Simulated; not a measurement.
Input of the run:

```
crystal:
  lattice:
    - [2.448015, 3.976466, -0.052386]
    - [-2.243502, 3.85839, -0.01776]
    - [-0.024882, -0.029102, 3.363698]
  atoms:
    - { symbol: Hg, position: [0.345956, 0.309503, 0.498706] }
    - { symbol: Hg, position: [0.667991, 0.653691, 0.487836] }
    - { symbol: W, position: [0.001252, 0.014643, 0.002331], spin: 1, spin_axis: [-0.0074, -0.00865, 0.99994] }
kpoints:
  mp_grid: { grid: [5, 5, 5], shift: [0.0, 0.5, 0.0] }
magnetization:
  noncollinear: true
  spin_orbit: true
scf:
  occupations: { method: gaussian, width: 0.0641 }
  lower_state_search: "off"
  max_iter: 200
hamiltonian:
  pseudopotentials: { kind: paw_fr }
  xc: pbe
basis:
  ecutwfc: 420
  fft_grid_basis: typed
output:
  forces: true
  stress: true
  eigenvalues: true
  bader: true
  populations: true
  elf: true
  write_potential: true
  volumetric_format: npy
  dos:
    e_range: [-12, 8]
    de: 0.05
    projected: { site_lists: { Hg: [Hg], W: [W] } }
    method: { smearing: { sigma: 0.1, scheme: gaussian } }
checkpoint:
  read: saved_state
```

What will the density of states look like?

It is a metal. The density of states at the Fermi level isn't well fixed here: it changes fast, and within 0.3 eV it runs from 1.8 to 4.2 per eV and cell. By projected weight, the states within 0.3 eV of the Fermi level are W 5d (90 %). Over the range shown, the centre of the Hg 5d weight lies 7.4 eV below the Fermi level, and the shell is essentially full.

The run may have settled in a state above the lowest, so this need not be the ground state. The structure was built from a prototype or by substitution, so it need not be a known phase. The atoms aren't at rest in this cell (largest force 1.1 eV/Å), so the relaxed material can differ. Some starting moments didn't survive the run.

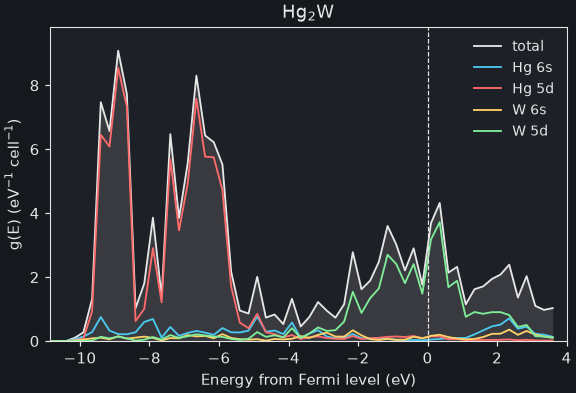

Density of states. Energies are counted from the Fermi level. The partial curves are projected on Löwdin-orthogonalised atomic shells.

Simulated data, not a measurement (program: the program).

The run behind this (3 atoms in its input) needed 2.7 min on 2 threads (processor not recorded). The program was a development build.
